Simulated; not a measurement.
# Ge: candidate structures, part 4 of 4

Aim: relax 2 candidate structures of Ge by the same steps and rank them by energy.

DFT r2SCAN, scalar-relativistic, plane waves, PAW.

## 8. Full relaxation (candidate B)

input.yaml

```yaml
crystal:
  lattice:
    - [4.832031532, 0.0, 0.0]
    - [-2.416015766, 4.1846620586, 0.0]
    - [0.0, 0.0, 2.7837947507]
  atoms:
    - { symbol: Ge, position: [0.0, 0.0, 0.0] }
    - { symbol: Ge, position: [0.3333333333, 0.6666666667, 0.5] }
    - { symbol: Ge, position: [0.6666666667, 0.3333333333, 0.5] }
basis:
  ecutwfc: 500
kpoints:
  mp_grid: { grid: [12, 12, 16] }
hamiltonian:
  xc: r2scan
scf:
  occupations: { method: gaussian, width: 0.1 }
output:
  forces: true
  stress: true
  eigenvalues: true
relax:
  adjacent_minimum: "off"
  f_tol: 0.01
  max_steps: 80
  cell: { stress_tol: 0.05 }
```

The log of the run:

```text
Warning: RAYON_NUM_THREADS=1 ignored (pool sized by the plan → 1); use --threads N
Engine: dft, aarch64-unknown-linux-gnu
Pseudopotentials: kind: paw
Pseudopotential: Ge, paw, valence charge 14, recommended cutoff 500 eV (meta_gga), Ge.paw
Functional definition: r2SCAN
  parameter k0 = 0.174
  parameter k1 = 0.065
  parameter a1 = 4.9479
  exchange = r2scan_x(k0 = k0, k1 = k1, a1 = a1)
  correlation = r2scan_c
Crystal: 3 atoms, lattice volume = 56.289 Å³
Basis set: ecut = 500 eV, 1445 PW (Γ), exchange–correlation on 144×144×96 points (64 copies of the dense FFT grid, shifted against one another)
Bands: 26, of which v1, the nominal top of the filled ones, is band 21 counted from 1 (20 counted from 0)
Symmetry: 24 space group operations
Space group: P6/mmm (ITA 191), of the structure as read, at distance tolerance 3.8e-5 Å
k-points: 171 of 2304
Non-local potential: Ge, projectors of the file, l = 0: 2, l = 1: 2, l = 2: 3, l = 3: 1
PAW form: soft (Blöchl's): semilocal exchange-correlation on the pseudo side does not see the compensation charge
PAW frozen core: Ge, regenerated for the run's functional (the file was generated under x = pbe(κ = 0.804, μ = 0.2195149727645171), c = pbe(β = 0.06672455060314922))
PAW one-centre angular grid: Ge, 590 points (default); XC on 160 Gauss nodes
Initial density: superposition of atomic densities (neutral atoms: chi_scale 0, normalization atom), corrected by the library's trained network
Initial wavefunctions: pseudopotential atomic-orbital guess
Functional: x = r2scan, c = r2scan; τ floored in thin density (d = 2e-4 eV/Å³)
SCF iter   1: F=—  HF=-12907.014295 eV  |F-HF|=—  |Δ(HF+E_count)|=         —  Δρ=7.06e-3  dr2=8.94e-3  dr2_τ=1.22e-3  ethr=1.77e-3  ⟨swp⟩=5.5  Hψ=16778  notcnv=0
preconditioner: auto → none  [metal: Δε(μ)=0.021 eV  Ē_g=23.560 eV  σ=0.100 eV  W_gap=0.12  n_scr=8 (ndim 8)  ℏωp=32.1 eV  f_vac=0.000  D(μ)=1.43/eV (n_scr^D=6)  sad-step TF]
SCF iter   2: F=—  HF=-12907.037268 eV  |F-HF|=—  |Δ(HF+E_count)|=   2.30e-2  Δρ=2.49e-3  dr2=1.56e-3  dr2_τ=2.97e-5  ethr=2.13e-5  ⟨swp⟩=2.0  Hψ=10153  notcnv=0  defer=107
SCF iter   3: F=—  HF=-12907.038688 eV  |F-HF|=—  |Δ(HF+E_count)|=   1.42e-3  Δρ=1.34e-3  dr2=4.47e-4  dr2_τ=7.13e-6  ethr=3.72e-6  ⟨swp⟩=2.0  Hψ=5366  notcnv=0  defer=107
SCF iter   4: F=—  HF=-12907.039301 eV  |F-HF|=—  |Δ(HF+E_count)|=   6.14e-4  Δρ=2.58e-4  dr2=1.37e-4  dr2_τ=7.50e-7  ethr=1.06e-6  ⟨swp⟩=2.0  Hψ=5406  notcnv=0  defer=107
SCF iter   5: F=—  HF=-12907.039265 eV  |F-HF|=—  |Δ(HF+E_count)|=   3.60e-5  Δρ=7.67e-5  dr2=3.64e-6  dr2_τ=1.83e-8  ethr=3.26e-7  ⟨swp⟩=2.0  Hψ=5240  notcnv=0  defer=107
SCF iter   6: F=—  HF=-12907.039266 eV  |F-HF|=—  |Δ(HF+E_count)|=   6.51e-7  Δρ=2.13e-5  dr2=1.70e-7  dr2_τ=2.37e-9  ethr=8.68e-9  ⟨swp⟩=2.0  Hψ=7979  notcnv=0  defer=107
SCF iter   7: F=-12907.039266 eV  HF=-12907.039266 eV  |F-HF|=2.51e-8  |Δ(HF+E_count)|=   3.56e-7  Δρ=5.42e-6  dr2=1.12e-8  dr2_τ=1.53e-10  ethr=2.38e-10  ⟨swp⟩=6.5  Hψ=17186  notcnv=0
SCF 1 converged in 7 iterations: F = -12907.039266 eV  dr2 = 1.12e-8
relax step   1: F+E_penalty+E_count = -12907.03926613 eV  Δ(F+E_penalty+E_count) = +0.000e0 eV  max|allowed force component| = 3.547e-17 eV/Å  Δτ_max = 0.0000 Å  P = +0.098 GPa  Ω = 56.289 Å³  (7 SCF iters, dr2 threshold 1.00e-7 eV, accepted)
Crystal: 3 atoms, lattice volume = 56.452 Å³
Initial density: handed on by an earlier stage of this run
Initial wavefunctions: those handed on with the density
iter 1 solved again at ethr=1.41e-7 eV; its pass at ethr=3.10e-3 eV (dr2=5.92e-5 eV) is discarded
SCF iter   1: F=—  HF=-12907.039589 eV  |F-HF|=—  |Δ(HF+E_count)|=         —  Δρ=2.88e-4  dr2=5.75e-5  dr2_τ=7.78e-5  ethr=1.41e-7  ⟨swp⟩=2.0  Hψ=21253  notcnv=0
preconditioner: auto → Kerker (q_TF=auto, 2.597 Å⁻¹)  [metal: Δε(μ)=0.011 eV  Ē_g=23.391 eV  σ=0.100 eV  W_gap=0.06  n_scr=14 (ndim 8)  ℏωp=32.0 eV  f_vac=0.000  D(μ)=1.42/eV (n_scr^D=6)]
SCF iter   2: F=—  HF=-12907.039868 eV  |F-HF|=—  |Δ(HF+E_count)|=   2.79e-4  Δρ=1.67e-4  dr2=1.96e-5  dr2_τ=4.02e-8  ethr=1.37e-7  ⟨swp⟩=2.0  Hψ=5503  notcnv=0
SCF iter   3: F=—  HF=-12907.039865 eV  |F-HF|=—  |Δ(HF+E_count)|=   3.73e-6  Δρ=5.80e-5  dr2=2.06e-6  dr2_τ=3.82e-8  ethr=4.67e-8  ⟨swp⟩=2.2  Hψ=5995  notcnv=0
SCF iter   4: F=—  HF=-12907.039864 eV  |F-HF|=—  |Δ(HF+E_count)|=   4.84e-7  Δρ=2.23e-5  dr2=3.46e-7  dr2_τ=4.17e-9  ethr=4.90e-9  ⟨swp⟩=2.0  Hψ=7992  notcnv=0
SCF iter   5: F=-12907.039864 eV  HF=-12907.039864 eV  |F-HF|=5.90e-8  |Δ(HF+E_count)|=   5.29e-8  Δρ=1.32e-5  dr2=1.10e-7  dr2_τ=5.43e-10  ethr=7.14e-10  ⟨swp⟩=4.1  Hψ=13281  notcnv=0
SCF 2 converged in 5 iterations: F = -12907.039864 eV  dr2 = 1.10e-7
relax step   2: F+E_penalty+E_count = -12907.03986419 eV  Δ(F+E_penalty+E_count) = -5.981e-4 eV  max|allowed force component| = 3.701e-17 eV/Å  Δτ_max = 0.0000 Å  P = -0.064 GPa  Ω = 56.452 Å³  energy of the carried Pulay correction = -6.047e-5 eV  (5 SCF iters, dr2 threshold 3.00e-7 eV, accepted)
Crystal: 3 atoms, lattice volume = 56.354 Å³
iter 1 solved again at ethr=6.26e-8 eV; its pass at ethr=3.10e-3 eV (dr2=2.63e-5 eV) is discarded
SCF iter   1: F=—  HF=-12907.039900 eV  |F-HF|=—  |Δ(HF+E_count)|=         —  Δρ=1.92e-4  dr2=2.55e-5  dr2_τ=3.42e-5  ethr=6.26e-8  ⟨swp⟩=2.0  Hψ=21179  notcnv=0
preconditioner: auto → Kerker (q_TF=auto, 2.598 Å⁻¹)  [metal: Δε(μ)=0.015 eV  Ē_g=23.403 eV  σ=0.100 eV  W_gap=0.09  n_scr=14 (ndim 8)  ℏωp=32.1 eV  f_vac=0.000  D(μ)=1.42/eV (n_scr^D=6)]
SCF iter   2: F=—  HF=-12907.039992 eV  |F-HF|=—  |Δ(HF+E_count)|=   9.19e-5  Δρ=1.22e-4  dr2=9.79e-6  dr2_τ=2.04e-8  ethr=6.08e-8  ⟨swp⟩=2.0  Hψ=5503  notcnv=0
SCF iter   3: F=—  HF=-12907.039991 eV  |F-HF|=—  |Δ(HF+E_count)|=   1.35e-6  Δρ=2.96e-5  dr2=5.49e-7  dr2_τ=1.74e-8  ethr=2.33e-8  ⟨swp⟩=2.0  Hψ=5516  notcnv=0
SCF iter   4: F=-12907.039990 eV  HF=-12907.039990 eV  |F-HF|=6.65e-8  |Δ(HF+E_count)|=   1.36e-7  Δρ=1.34e-5  dr2=1.12e-7  dr2_τ=2.77e-9  ethr=3.41e-10  ⟨swp⟩=5.0  Hψ=18549  notcnv=0
SCF 3 converged in 4 iterations: F = -12907.039990 eV  dr2 = 1.12e-7
relax step   3: F+E_penalty+E_count = -12907.03999045 eV  Δ(F+E_penalty+E_count) = -1.263e-4 eV  max|allowed force component| = 8.250e-17 eV/Å  Δτ_max = 0.0000 Å  P = +0.088 GPa  Ω = 56.354 Å³  energy of the carried Pulay correction = -2.565e-5 eV  (4 SCF iters, dr2 threshold 1.43e-7 eV, accepted)
Crystal: 3 atoms, lattice volume = 56.429 Å³
iter 1 solved again at ethr=5.74e-10 eV; its pass at ethr=3.10e-3 eV (dr2=2.41e-7 eV) is discarded
SCF iter   1: F=—  HF=-12907.039956 eV  |F-HF|=—  |Δ(HF+E_count)|=         —  Δρ=3.18e-5  dr2=2.81e-7  dr2_τ=4.82e-6  ethr=5.74e-10  ⟨swp⟩=2.9  Hψ=21734  notcnv=0
preconditioner: auto → Kerker (q_TF=auto, 2.597 Å⁻¹)  [metal: Δε(μ)=0.017 eV  Ē_g=23.397 eV  σ=0.100 eV  W_gap=0.09  n_scr=14 (ndim 8)  ℏωp=32.0 eV  f_vac=0.000  D(μ)=1.42/eV (n_scr^D=6)]
SCF iter   2: F=—  HF=-12907.039983 eV  |F-HF|=—  |Δ(HF+E_count)|=   2.75e-5  Δρ=2.31e-5  dr2=1.83e-7  dr2_τ=2.09e-9  ethr=5.74e-10  ⟨swp⟩=2.4  Hψ=8198  notcnv=0
SCF iter   3: F=—  HF=-12907.039983 eV  |F-HF|=—  |Δ(HF+E_count)|=   1.31e-7  Δρ=1.27e-5  dr2=5.41e-8  dr2_τ=7.96e-10  ethr=4.36e-10  ⟨swp⟩=3.0  Hψ=8159  notcnv=0
SCF iter   4: F=-12907.039983 eV  HF=-12907.039983 eV  |F-HF|=5.34e-9  |Δ(HF+E_count)|=   4.90e-8  Δρ=3.38e-6  dr2=5.24e-9  dr2_τ=7.14e-11  ethr=7.29e-11  ⟨swp⟩=4.0  Hψ=13426  notcnv=0
SCF 4 converged in 4 iterations: F = -12907.039983 eV  dr2 = 5.24e-9
relax step   4: F+E_penalty+E_count = -12907.03998338 eV  Δ(F+E_penalty+E_count) = +7.068e-6 eV  max|allowed force component| = 1.850e-17 eV/Å  Δτ_max = 0.0000 Å  P = -0.006 GPa  Ω = 56.429 Å³  energy of the carried Pulay correction = -5.278e-5 eV  (4 SCF iters, dr2 threshold 3.06e-8 eV, accepted)
Initial wavefunctions: pseudopotential atomic-orbital guess (no wavefunctions were taken with the density)
iter 1 solved again at ethr=8.34e-9 eV; its pass at ethr=3.10e-3 eV (dr2=3.50e-6 eV) is discarded
SCF iter   1: F=—  HF=-12907.040025 eV  |F-HF|=—  |Δ(HF+E_count)|=         —  Δρ=4.59e-5  dr2=3.22e-8  dr2_τ=2.90e-8  ethr=8.34e-9  ⟨swp⟩=3.2  Hψ=27684  notcnv=0
SCF iter   2: F=—  HF=-12907.040036 eV  |F-HF|=—  |Δ(HF+E_count)|=   1.05e-5  Δρ=2.33e-5  dr2=9.52e-9  dr2_τ=3.86e-8  ethr=7.66e-11  ⟨swp⟩=2.0  Hψ=5621  notcnv=0
SCF iter   3: F=—  HF=-12907.040040 eV  |F-HF|=—  |Δ(HF+E_count)|=   3.98e-6  Δρ=9.27e-7  dr2=4.25e-10  dr2_τ=7.77e-12  ethr=2.27e-11  ⟨swp⟩=3.0  Hψ=7968  notcnv=0
SCF iter   4: F=—  HF=-12907.040040 eV  |F-HF|=—  |Δ(HF+E_count)|=  5.86e-10  Δρ=3.84e-7  dr2=6.61e-11  dr2_τ=2.90e-12  ethr=1.01e-12  ⟨swp⟩=2.0  Hψ=8082  notcnv=0
SCF iter   5: F=-12907.040040 eV  HF=-12907.040040 eV  |F-HF|=4.55e-11  |Δ(HF+E_count)|=  1.98e-10  Δρ=1.70e-7  dr2=1.36e-11  dr2_τ=5.89e-13  ethr=1.00e-12  ⟨swp⟩=5.1  Hψ=17132  notcnv=0
SCF 5 converged in 5 iterations: F = -12907.040040 eV  dr2 = 1.36e-11
relax step   5: F+E_penalty+E_count = -12907.04003975 eV  Δ(F+E_penalty+E_count) = -5.637e-5 eV  max|allowed force component| = 1.850e-17 eV/Å  Δτ_max = 0.0000 Å  P = -0.006 GPa  Ω = 56.429 Å³  stress off target by 6.54e-3 GPa  SCF on the basis re-selected at this cell (its energy is not comparable with the rows above)  (5 SCF iters)
basis re-selected at this cell: Δ(F+E_penalty+E_count) = -5.637e-5 eV, ΔP = +0.001 GPa vs the last step (what re-selecting the basis moved, of the pressure what is left beyond the Pulay correction that the steps carried, after the strain that the cell walked since its last selection, with what the two solves' SCF thresholds leave and, on support functions, any second-order correction that the steps lacked; it is no measure of the basis error at this ecutwfc). This SCF's stress stands 6.54e-3 GPa from its target on what of the cell is left free (relax.cell.stress_tol is 5.00e-2 GPa) and its largest allowed force component is 1.85e-17 eV/Å (relax.f_tol is 1.00e-2 eV/Å): within both
SCF converged after 5 iterations
Free energy (F): -12907.040040 eV
Harris-Foulkes:  -12907.040040 eV  (|F-HF|=4.55e-11)
Internal energy: -12907.032934 eV  (E = F + TS)
E sigma→0 (E₀):  -12907.036487 eV
Entropy (-TS):   -0.007106 eV (-2.369 meV/atom)
Fermi energy:    11.061702 eV
--- Per-component energies (eV) ---
  E_band       = -366.004888
  E_kinetic    = 329.659437
  E_local      = -6393.870148  (includes V_loc(G=0)·N_el)
  E_nonlocal   = 1249.686714
  E_hartree    = 2798.305058
  E_xc         = -206.816621
  E_vxc        = -204.017592  (∫ρ·V_xc dr)
  E_paw        = -6091.301384  (= ΣΔE_a)
  E_vpaw       = -956.143342  (= ΣTr[D̂ρ^β])
  E_aug_tail   = 0.000046  (compensation charges beyond the density's cutoff)
  E_vtau       = 12.069842  (kinetic-family band-sum trace: ∫τ·v_τ [+ j·A + Jᵃ·Aᵃ] dr)
  E_ewald      = -4589.438740
  E_core_change = -3.257297  (= ΣΔE_core)
  E_smearing   = -0.007106  (= −TS)
  E_closure    = -0.000000  (closes the sum)
  Σ components = -12907.040040   (vs F -12907.040040, Δ=0.00e0)
--- Forces (eV/Å), atoms counted from 1 ---
  atom   1  Ge    -0.00000000     0.00000000     0.00000000
  atom   2  Ge     0.00000000     0.00000000     0.00000000
  atom   3  Ge    -0.00000000    -0.00000000    -0.00000000
  max |Σ_I F_I| component: 4.63e-18 eV/Å
--- Stress (GPa, compression-positive) ---
       -0.006543       0.000000       0.000000
        0.000000      -0.006543      -0.000000
        0.000000      -0.000000      -0.004060
  P = ⅓ Tr σ = -0.0057 GPa (-0.057 kbar)
--- Band table (eV; the first three rows and the last of 171) ---
  k-point 0: bands = ["-14.6272", "-14.5575", "-14.5575", "-14.4964", "-14.4964", "-14.3924", "-14.3294", "-14.3011", "-14.3011", "-14.2533", "-14.2533", "-14.2392", "-14.2392", "-14.2035", "-14.2035", "-2.8550", "3.9361", "4.2265", "7.5265", "7.5265", "7.5923", "7.5923", "16.5587", "20.1036", "20.1036", "20.6280"]
  k-point 1: bands = ["-14.6200", "-14.5575", "-14.5575", "-14.4994", "-14.4994", "-14.3856", "-14.3220", "-14.3009", "-14.3009", "-14.2526", "-14.2526", "-14.2418", "-14.2418", "-14.2059", "-14.2059", "-2.7749", "4.0050", "4.3027", "7.6012", "7.6012", "7.6756", "7.6756", "15.4105", "20.0727", "20.0727", "21.0187"]
  k-point 2: bands = ["-14.5997", "-14.5573", "-14.5573", "-14.5079", "-14.5079", "-14.3665", "-14.3010", "-14.3002", "-14.3002", "-14.2508", "-14.2508", "-14.2490", "-14.2490", "-14.2126", "-14.2126", "-2.5346", "4.2092", "4.5316", "7.8232", "7.8232", "7.9246", "7.9246", "13.4167", "19.3310", "19.5256", "19.9025"]
  k-point 170: bands = ["-14.5676", "-14.5676", "-14.5493", "-14.5493", "-14.4467", "-14.3385", "-14.3156", "-14.2903", "-14.2903", "-14.2832", "-14.2832", "-14.2603", "-14.1969", "-14.1574", "-14.1574", "4.1850", "4.1850", "4.6289", "5.7636", "6.6951", "6.6951", "12.5965", "14.2272", "14.2272", "14.3399", "14.3399"]
--- Relaxed structure (4 steps of the walk, 4 accepted, 1 SCFs on fresh bases) ---
  F+E_penalty+E_count = -12907.04003975 eV   max|allowed force component| = 1.850e-17 eV/Å   (the final SCF, on the basis selected at the relaxed cell)
  cell:  # Å, volume = 56.4285 Å³
    - [4.851065224822727, -1.295069828662158e-33, 1.942604742993237e-33]
    - [-2.4255326124113634, 4.201145720111751, -1.1168175673770553e-19]
    - [1.1191592708814162e-33, -7.429490931447162e-20, 2.7688140641541237]
  atoms:
    - { symbol: Ge, position: [-2.1371770784548204e-34, -9.971768698176161e-35, 0.0] }
    - { symbol: Ge, position: [0.3333333333333333, 0.6666666666666666, 0.5] }
    - { symbol: Ge, position: [0.6666666666666666, 0.3333333333333333, 0.5] }
```

Wall time 2.6 min (1 thread of an Arm CPU, shared host); peak memory 0.65 GiB.

The steps of the relaxation:

| step | E - E(step 1) (eV/cell) | largest force component (eV/Å) | pressure (GPa) | volume (Å³) |
| --- | --- | --- | --- | --- |
| 1 | 0.0000 | 0.0000 | 0.10 | 56.29 |
| 2 | -0.0006 | 0.0000 | -0.06 | 56.45 |
| 3 | -0.0007 | 0.0000 | 0.09 | 56.35 |
| 4 | -0.0007 | 0.0000 | -0.01 | 56.43 |
| 5 | -0.0008 | 0.0000 | -0.01 | 56.43 |

Step 1 is the start. Step 5 repeats the geometry before it on a plane-wave basis chosen anew for that cell, so its energy need not be comparable with the rows above.

|  | before | after | change |
| --- | --- | --- | --- |
| a (Å) | 4.832 | 4.851 | +0.4 % |
| b (Å) | 4.832 | 4.851 | +0.4 % |
| c (Å) | 2.784 | 2.769 | -0.5 % |
| volume (Å³/atom) | 18.76 | 18.81 | +0.2 % |
| shortest distance (Å) | 2.784 | 2.769 | -0.5 % |
| space group (0.01 Å) | P6/mmm | P6/mmm | same |

Forces and stress were held to the start's 24 operations: a distortion of lower symmetry was not tested.

## 9. Ranking

What follows sums up all 4 parts.

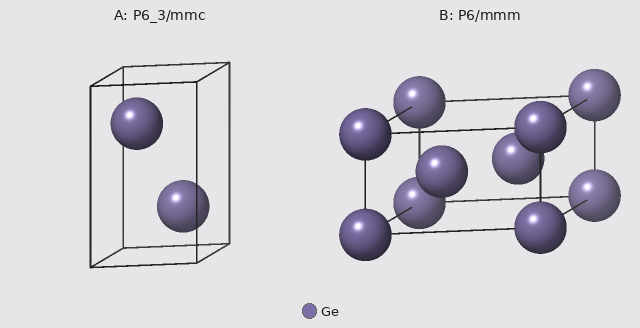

The relaxed structures, one cell each, at one scale.

```
candidate                         start  space group at the end  atoms  volume (Å³/atom)  energy above the lowest (meV/atom)  gap on the mesh (eV)
        B  omega type (P6/mmm, No. 191)                  P6/mmm      3             18.81                                 0.0                  0.00
        A  hcp type (P6_3/mmc, No. 194)                P6_3/mmc      2             18.75                                14.1                  0.00
```

B (P6/mmm) is lowest, 14 meV/atom under A. Other structures, not tried here, may lie lower.
